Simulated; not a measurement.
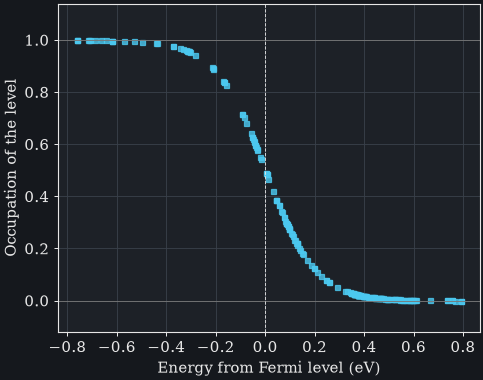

Occupations of the one-electron levels of the k mesh against their energy, from a run on LiTb, space group Pm-3m (No. 221), 2 atoms in the cell, with the program.

Name the smearing function and its width.

Fermi-Dirac smearing with a width of 0.1 eV. The occupations stay between 0 and 1 and have long exponential tails; the slope at the Fermi level is 1/(4 × width).

Time and hardware: the run behind this (2 atoms in its input) took 16 s (wall time) on one thread of Arm Neoverse V2. The host was shared with other jobs. The program was a development build.
